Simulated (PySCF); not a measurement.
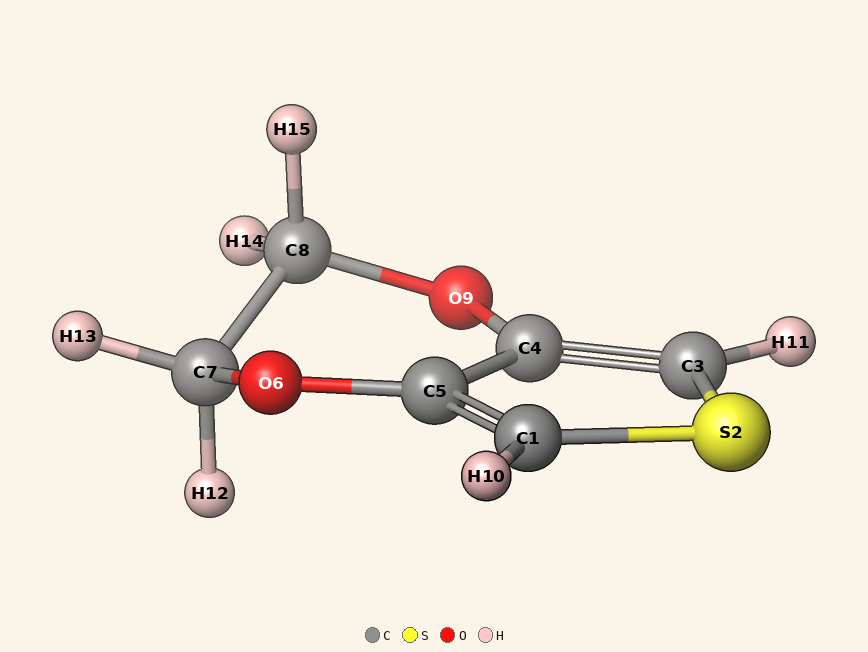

Depth is shown by fading: the farther an atom, the more it takes the colour of the background. The geometry was computed by an optimisation with PBE0-D3(BJ)/def2-SVP. No frequency run is at hand to confirm it as a minimum.

Question: How is the 6-membered ring C4–C5–O6–C7–C8–O9 puckered?

Answer: It is a half-chair (Cremer–Pople θ = 51°, folded into 0 to 90°). The Cremer–Pople amplitude Q is 0.47 Å.

Question: Give the torsion angles round the ring, beginning with the bond from its second to its third atom.

Answer: 16°, −45°, 63°, −45°, 16°, 0°.

The PBE0-D3(BJ)/def2-SVP geometry optimisation behind this (15 atoms in its input) took 2.3 min (wall time) on one thread (processor not recorded).
